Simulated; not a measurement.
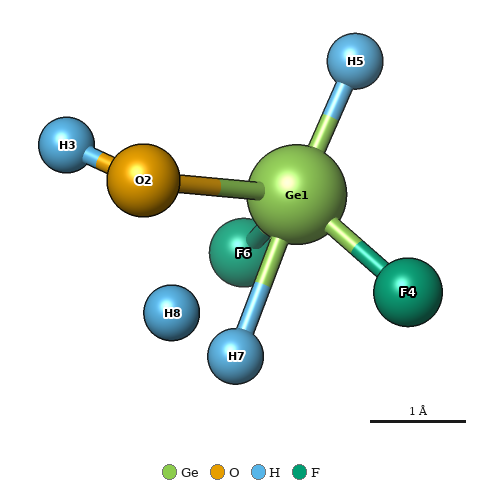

**Figure 1.** The input geometry (ball-and-stick view, seen at a tilt; atoms are numbered from 1 in the order of the input). Sticks mark near contacts.

**Run report: GeH$_{4}$OF$_{2}$, geometry relaxation (part 1 of 2)**

GeH$_{4}$OF$_{2}$, computed with RKS PBE/def2-SVP.

The input holds or restrains some coordinates. It belongs to a series of runs on one base structure; here: pulled along the bonds that form and break, towards end B. Figures and captions count atoms from 1; the log counts them from 0 in places.

## Input file
```yaml
crystal:
  periodic: [false, false, false]
  atoms:
    - { symbol: Ge, position_ang: [0.0, 0.0, 0.0] }
    - { symbol: O, position_ang: [0.0, 0.0, 2.12] }
    - { symbol: H, position_ang: [-0.9095, -0.2814, 2.4571] }
    - { symbol: F, position_ang: [1.5842, 0.0, -0.5594] }
    - { symbol: H, position_ang: [-0.73, 1.2648, -0.5162] }
    - { symbol: F, position_ang: [-0.7913, -1.3709, -0.5594] }
    - { symbol: H, position_ang: [0.9656, -1.4663, 0.5833] }
    - { symbol: H, position_ang: [0.7487, -1.1369, 1.5265] }
basis:
  gaussian: { orbitals: def2-SVP }
hamiltonian:
  xc: pbe
relax:
  f_tol: 0.15
  max_steps: 25
  restrain:
    - { distance: [0, 6], at: 1.55, k: 30.0 }
    - { distance: [7, 1], at: 1.01, k: 30.0 }
    - { distance: [0, 1], at: 2.97, k: 30.0 }
    - { distance: [7, 6], at: 1.86, k: 30.0 }
```

Run on 2 threads of Arm Neoverse V2, 24 GiB of memory available, shared host.

Launch command:
```bash
dft run input.yaml --threads 2 --pin off --max-ram 3072MiB --backend cpu --events-out ev --progress --plain --runs-dir out
```

## The program's output
```
The last accepted step is kept in [file] (removed where the run ends without a failure and the disk answers)
Engine: dft, aarch64-unknown-linux-gnu
Functional definition: PBE
  parameter kappa = 0.804
  parameter beta = 0.06672455060314922
  exchange = pbe_x(kappa = kappa, mu = beta*pi^2/3)
  correlation = pbe_c(beta = beta)
1022 factors; their error is unknown
mean field evaluation 1: about -64026.3015 eV, gradient 7.1e1 eV
mean field evaluation 2: about -63964.1393 eV, gradient 1.8e2 eV
mean field evaluation 4: about -64033.9866 eV, gradient 1.6e1 eV
mean field evaluation 8: about -64034.4352 eV, gradient 2.1e-1 eV
mean field evaluation 16: about -64034.3786 eV, gradient 1.9e-4 eV
mean field -64034.37860505 eV, -2353.2200096747 hartree, gradient 2.4e-5 eV, S^2 0.000000; 0 other end points of the search recorded, 0 dependent functions left out
the calculation of the forces begins
reference -64034.37863629 eV, -2353.2200108227 hartree; 31, 31 occupied and 63, 63 virtual orbitals, 1022 factors
relax step   1: F+E_penalty+E_count = -64034.37860505 eV  Δ(F+E_penalty+E_count) = +0.000e0 eV  max|allowed force component| = 3.693e0 eV/Å  E_restraint = 26.09793899 eV  max|allowed force component, restraints' pulls added| = 2.674e1 eV/Å  Δτ_max = 0.0000 Å  (27 SCF iters, accepted)
  distance Ge 0 - H 6 = 1.8500 Å
  distance H 7 - O 1 = 1.4850 Å
  distance Ge 0 - O 1 = 2.1200 Å
  distance H 7 - H 6 = 1.0223 Å
these checks for a lower state are left out or cut short: starts, cluster_reference, orbital_swaps, neighbouring_geometries, increment
1022 factors; their error is unknown
mean field -64033.43279209 eV, -2353.1852516896 hartree, gradient 1.3e-5 eV, S^2 0.000000; 0 other end points of the search recorded, 0 dependent functions left out
[... from here on the field's lines of each further geometry are left out, up to the last ...]
relax step   2: F+E_penalty+E_count = -64033.43279209 eV  Δ(F+E_penalty+E_count) = +9.458e-1 eV  max|allowed force component| = 3.655e0 eV/Å  E_restraint = 12.19407616 eV  max|allowed force component, restraints' pulls added| = 1.802e1 eV/Å  Δτ_max = 0.1949 Å  (37 SCF iters, accepted)
relax step   3: F+E_penalty+E_count = -64033.65894736 eV  Δ(F+E_penalty+E_count) = -2.262e-1 eV  max|allowed force component| = 3.617e0 eV/Å  E_restraint = 3.94069578 eV  max|allowed force component, restraints' pulls added| = 9.927e0 eV/Å  Δτ_max = 0.1948 Å  (36 SCF iters, accepted)
relax step   4: F+E_penalty+E_count = -64034.64771136 eV  Δ(F+E_penalty+E_count) = -9.888e-1 eV  max|allowed force component| = 2.281e0 eV/Å  E_restraint = 0.41269791 eV  max|allowed force component, restraints' pulls added| = 4.704e0 eV/Å  Δτ_max = 0.1944 Å  (32 SCF iters, accepted)
relax step   5: F+E_penalty+E_count = -64035.54180573 eV  Δ(F+E_penalty+E_count) = -8.941e-1 eV  max|allowed force component| = 1.034e0 eV/Å  E_restraint = 0.04870715 eV  max|allowed force component, restraints' pulls added| = 1.384e0 eV/Å  Δτ_max = 0.1946 Å  (34 SCF iters, accepted)
relax step   6: F+E_penalty+E_count = -64036.01698750 eV  Δ(F+E_penalty+E_count) = -4.752e-1 eV  max|allowed force component| = 9.934e-1 eV/Å  E_restraint = 0.00307190 eV  max|allowed force component, restraints' pulls added| = 8.155e-1 eV/Å  Δτ_max = 0.1949 Å  (31 SCF iters, accepted)
relax step   7: F+E_penalty+E_count = -64036.33161102 eV  Δ(F+E_penalty+E_count) = -3.146e-1 eV  max|allowed force component| = 1.069e0 eV/Å  E_restraint = 0.00211385 eV  max|allowed force component, restraints' pulls added| = 8.261e-1 eV/Å  Δτ_max = 0.1998 Å  (31 SCF iters, accepted)
relax step   8: F+E_penalty+E_count = -64036.52419167 eV  Δ(F+E_penalty+E_count) = -1.926e-1 eV  max|allowed force component| = 9.340e-1 eV/Å  E_restraint = 0.00268130 eV  max|allowed force component, restraints' pulls added| = 6.030e-1 eV/Å  Δτ_max = 0.1949 Å  (31 SCF iters, accepted)
relax step   9: F+E_penalty+E_count = -64036.58047677 eV  Δ(F+E_penalty+E_count) = -5.629e-2 eV  max|allowed force component| = 6.316e-1 eV/Å  E_restraint = 0.00589957 eV  max|allowed force component, restraints' pulls added| = 1.605e-1 eV/Å  Δτ_max = 0.2000 Å  (31 SCF iters, accepted)
relax step  10: F+E_penalty+E_count = -64036.61660677 eV  Δ(F+E_penalty+E_count) = -3.613e-2 eV  max|allowed force component| = 4.926e-1 eV/Å  E_restraint = 0.00740448 eV  max|allowed force component, restraints' pulls added| = 1.207e-1 eV/Å  Δτ_max = 0.1945 Å  (30 SCF iters, accepted)
relax step  11: F+E_penalty+E_count = -64036.59545924 eV  Δ(F+E_penalty+E_count) = +2.115e-2 eV  max|allowed force component| = 1.734e0 eV/Å  E_restraint = 0.00524844 eV  max|allowed force component, restraints' pulls added| = 1.820e0 eV/Å  Δτ_max = 0.1965 Å  (30 SCF iters, rejected (line search))
relax step  12: F+E_penalty+E_count = -64036.63716503 eV  Δ(F+E_penalty+E_count) = -2.056e-2 eV  max|allowed force component| = 5.190e-1 eV/Å  E_restraint = 0.00710347 eV  max|allowed force component, restraints' pulls added| = 9.504e-2 eV/Å  Δτ_max = 0.0953 Å  (27 SCF iters, accepted)
relax step  13: F+E_penalty+E_count = -64036.65425756 eV  Δ(F+E_penalty+E_count) = -1.709e-2 eV  max|allowed force component| = 5.980e-1 eV/Å  E_restraint = 0.00779991 eV  max|allowed force component, restraints' pulls added| = 2.031e-1 eV/Å  Δτ_max = 0.0967 Å  (28 SCF iters, accepted)
relax step  14: F+E_penalty+E_count = -64036.67020998 eV  Δ(F+E_penalty+E_count) = -1.595e-2 eV  max|allowed force component| = 5.307e-1 eV/Å  E_restraint = 0.00685746 eV  max|allowed force component, restraints' pulls added| = 1.359e-1 eV/Å  Δτ_max = 0.0900 Å  (27 SCF iters, accepted)
relax step  15: F+E_penalty+E_count = -64036.69391045 eV  Δ(F+E_penalty+E_count) = -2.370e-2 eV  max|allowed force component| = 7.173e-1 eV/Å  E_restraint = 0.00896367 eV  max|allowed force component, restraints' pulls added| = 4.205e-1 eV/Å  Δτ_max = 0.1982 Å  (32 SCF iters, accepted)
relax step  16: F+E_penalty+E_count = -64036.70336900 eV  Δ(F+E_penalty+E_count) = -9.459e-3 eV  max|allowed force component| = 9.629e-1 eV/Å  E_restraint = 0.00704866 eV  max|allowed force component, restraints' pulls added| = 8.966e-1 eV/Å  Δτ_max = 0.1934 Å  (28 SCF iters, accepted)
relax step  17: F+E_penalty+E_count = -64036.72765002 eV  Δ(F+E_penalty+E_count) = -2.428e-2 eV  max|allowed force component| = 7.523e-1 eV/Å  E_restraint = 0.00657011 eV  max|allowed force component, restraints' pulls added| = 2.624e-1 eV/Å  Δτ_max = 0.0892 Å  (28 SCF iters, accepted)
relax step  18: F+E_penalty+E_count = -64036.73085218 eV  Δ(F+E_penalty+E_count) = -3.202e-3 eV  max|allowed force component| = 6.966e-1 eV/Å  E_restraint = 0.00706790 eV  max|allowed force component, restraints' pulls added| = 2.037e-1 eV/Å  Δτ_max = 0.0388 Å  (25 SCF iters, accepted)
the calculation of the forces begins
reference -64036.73682759 eV, -2353.3066727546 hartree; 31, 31 occupied and 63, 63 virtual orbitals, 1022 factors
relax step  19: F+E_penalty+E_count = -64036.73679611 eV  Δ(F+E_penalty+E_count) = -5.944e-3 eV  max|allowed force component| = 5.935e-1 eV/Å  E_restraint = 0.00729747 eV  max|allowed force component, restraints' pulls added| = 5.532e-2 eV/Å  Δτ_max = 0.0702 Å  (26 SCF iters, accepted)
```

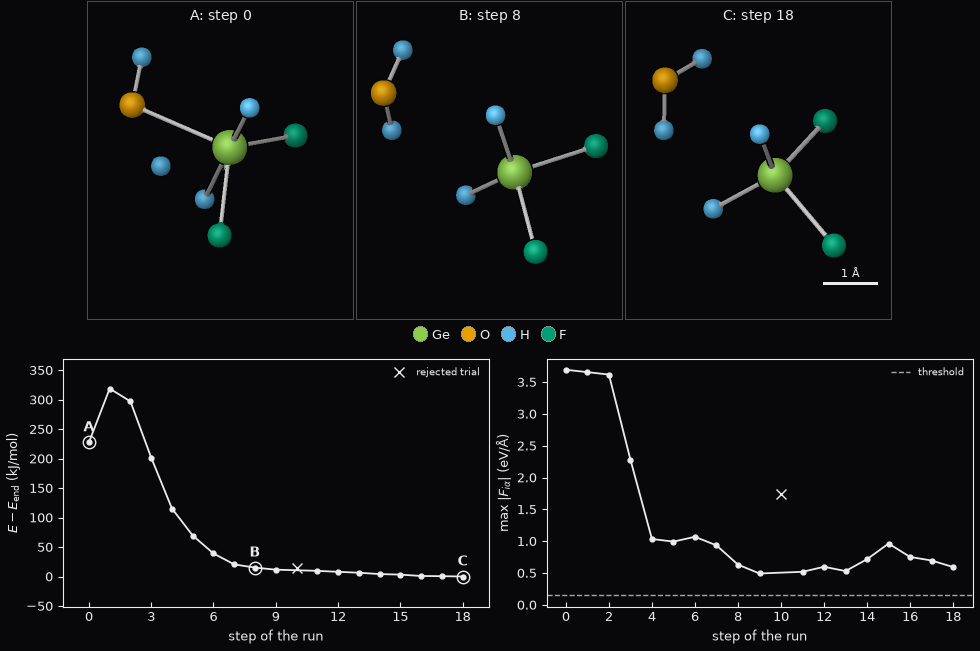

**Figure 2.** Frames of the restrained relaxation (ball-and-stick view, seen at a tilt) above the curves, on which the letters mark them (the first geometry is step 0 here and step 1 in the log).

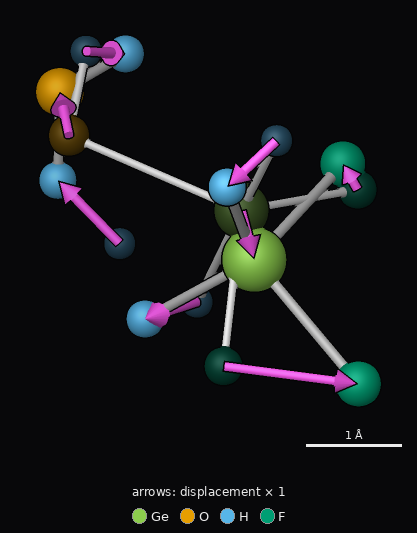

**Figure 3.** Start (faint) and end (solid) with the displacements as pink arrows, at true length (ball-and-stick view, seen at a tilt). The two geometries are laid on each other by the best rigid fit. After 18 geometry steps the energy has fallen by 227.5 kJ/mol. Largest force component: 3.7 eV/Å at the start, 0.59 eV/Å at the end. The line search rejected the trial step at point 10 (counted from 0) and went back. F4 moves most after the best rigid fit: 1.44 Å. Largest moves by element: F 1.44 Å, H 0.93 Å, O 0.63 Å, Ge 0.54 Å. Among the contacts that change: Ge1–O2 2.120 → 2.963 Å, O2–H8 1.485 → 0.991 Å, Ge1–H7 1.850 → 1.549 Å, Ge1–F6 1.679 → 1.755 Å. New bonds form: O2–H8 (1.49 → 0.99 Å). Bonds break: Ge1–O2 (2.12 → 2.96 Å). Among the angles that change: H5–Ge1–H7 176.6° → 121.1°, F4–Ge1–H7 67.2° → 106.5°, F6–Ge1–H7 72.8° → 107.0°. (Atoms are counted from 1 in the order of the input.)

```
  distance Ge 0 - H 6 = 1.5493 Å
  distance H 7 - O 1 = 0.9910 Å
  distance Ge 0 - O 1 = 2.9632 Å
  distance H 7 - H 6 = 1.8690 Å
1022 factors; their error is unknown
mean field -64036.73679611 eV, -2353.3066715977 hartree, gradient 6.9e-6 eV, S^2 0.000000; 1 other end points of the search recorded, 0 dependent functions left out
the calculation of the forces begins
reference -64036.73682759 eV, -2353.3066727546 hartree; 31, 31 occupied and 63, 63 virtual orbitals, 1022 factors
Total energy: -64036.73682759 eV, -2353.3066727546 hartree
Atom 0 at     0.439840    -0.117356    -0.308271 Å, force    -0.038077     0.011769     0.200749 eV/Å
Atom 1 at    -0.427616    -0.285211     2.520173 Å, force     0.536287    -0.288138    -0.328784 eV/Å
Atom 2 at    -1.146480    -0.892205     2.256484 Å, force    -0.036787    -0.019467    -0.039542 eV/Å
Atom 3 at     1.198863    -0.354790    -1.869226 Å, force    -0.007110    -0.006846    -0.002769 eV/Å
Atom 4 at     0.032094     1.363593    -0.220459 Å, force    -0.002884    -0.022427     0.006156 eV/Å
Atom 5 at    -0.992567    -1.129356    -0.382835 Å, force     0.004760     0.010593     0.055316 eV/Å
Atom 6 at     1.386470    -0.749881     0.742447 Å, force     0.137322     0.014510    -0.233876 eV/Å
Atom 7 at     0.377097    -0.825495     2.313588 Å, force    -0.593511     0.300007     0.342749 eV/Å
Dipole moment:     0.113202    -0.034511     0.334516 e Å
```

## Trajectory as extended XYZ (Å, eV, eV/Å), 19 frames, from step=1 to step=19
```
8
Properties=species:S:1:pos:R:3:forces:R:3 step=1 energy=-64034.37860
Ge    0.0000    0.0000    0.0000   -0.7333   1.2219   3.6926
O     0.0000    0.0000    2.1200   -1.3161   0.2716  -1.3948
H    -0.9095   -0.2814    2.4571    1.0129   0.3833  -0.4786
F     1.5842    0.0000   -0.5594    2.2480   1.1134  -1.4749
H    -0.7300    1.2648   -0.5162    0.0576  -0.0728   0.1461
F    -0.7913   -1.3709   -0.5594   -1.8558  -1.5669  -1.2215
H     0.9656   -1.4663    0.5833    0.2296  -0.4981   2.8709
H     0.7487   -1.1369    1.5265    0.3572  -0.8524  -2.1398
8
Properties=species:S:1:pos:R:3:forces:R:3 step=2 energy=-64033.43279
Ge    0.0242   -0.0349   -0.0982    0.0027   0.3377   3.6554
O     0.0362   -0.0520    2.2472    0.1427  -0.6165  -1.8605
H    -0.9108   -0.2816    2.4588    0.7289  -0.2618  -0.0282
F     1.6190    0.0086   -0.5839    3.1316   1.8052  -2.2406
H    -0.7284    1.2626   -0.5163    0.0979  -0.2064   0.1968
F    -0.8123   -1.3971   -0.5801   -2.7549  -1.8261  -1.7706
H     0.9603   -1.4603    0.4461   -0.1969  -0.1255   2.5115
H     0.6795   -1.0359    1.6782   -1.1520   0.8934  -0.4638
```

Run time: the PBE/def2-SVP relaxation behind this (8 atoms in its input) took 24 s (wall time) on 2 threads of Arm Neoverse V2. The machine was shared, and the program was a development build.
